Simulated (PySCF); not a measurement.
C$_{5}$H$_{8}$N$_{2}$O (SMILES COc1ccn(C)n1)

The calculation's input:

```
{"job": {"kind": "uv", "xc": "PBE0", "basis": "def2-SVPD", "nstates": 6, "ntriplets": 2}, "charge": 0, "multiplicity": 1}
C      2.753046     0.561458    -0.004415
O      2.117116    -0.697098    -0.072134
C      0.773619    -0.652184    -0.050462
C     -0.076802    -1.774151    -0.115724
C     -1.340513    -1.237679    -0.060814
N     -1.210871     0.098571     0.033196
C     -2.249181     1.084295     0.098803
N      0.076846     0.468894     0.037978
H      2.455930     1.190103    -0.848015
H      3.822733     0.363776    -0.038050
H      2.491608     1.078574     0.922591
H      0.211488    -2.800420    -0.188546
H     -2.303423    -1.707076    -0.079928
H     -3.001832     0.793606     0.833123
H     -1.795556     2.027817     0.395236
H     -2.731810     1.210460    -0.874250
```

Run with:

```sh
OMP_NUM_THREADS=1 python probes_run.py task.json out
```

Geometry: GFN2-xTB.

Computed with PySCF, PBE0/def2-SVPD, SCF density, gas phase.

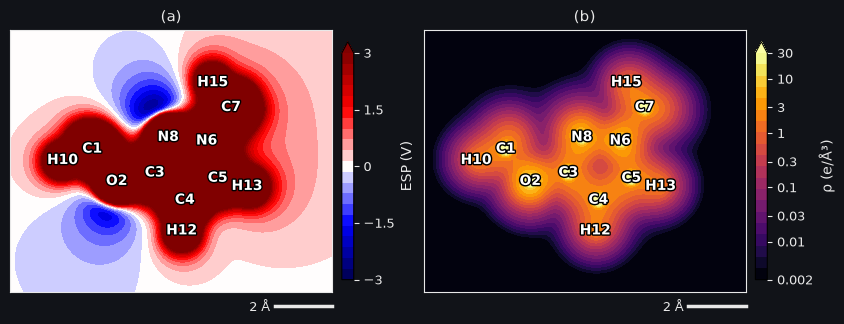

Figure 1. (a) electrostatic potential; (b) electron density on the plane of atoms O2, C3 and C4.

What does the map show?

Answer.
- Atoms in the plane: C, O, N and H.
- C–N (1.32 Å): the density is about 2.6 e/Å³ at the midpoint.
- N–N (1.34 Å): ρ is about 2.6 e/Å³ halfway.
- C–O (1.34 Å): the density is about 2.4 e/Å³ at the midpoint, with its minimum of 2 e/Å³ about 0.5 Å from C.
- C–C (1.37 Å): ρ is about 2.1 e/Å³ halfway.
- C–H (1.07 Å): ρ is about 2 e/Å³ halfway.
- In this plane, outside the dense part of the molecule, the potential is most negative (−2.3 V) near N8.

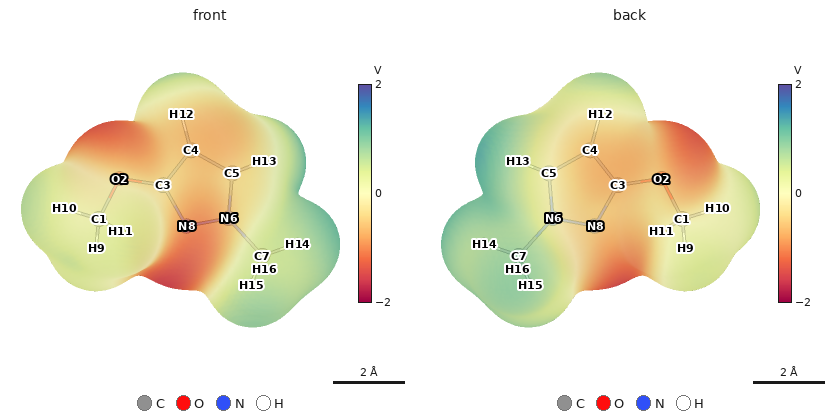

Figure 2. The electrostatic potential painted on the density surface at 0.002 e/bohr³, seen from the front and from behind; red is negative and blue positive.

Which sites attract a positive test charge, and which a negative one?

Answer. A positive charge is drawn to the negative regions and a negative charge to the positive ones. The most negative region (about −1.5 V) lies over N8, the most positive (about +1.3 V) over H13. N8 is a likely acceptor of a hydrogen bond.

How polar is the molecule by this calculation?

Answer. Its dipole moment is 2.21 D.

Time and hardware: the TDDFT PBE0/def2-SVPD run behind this (16 atoms in its input) took 1.7 min on one thread (processor not recorded).
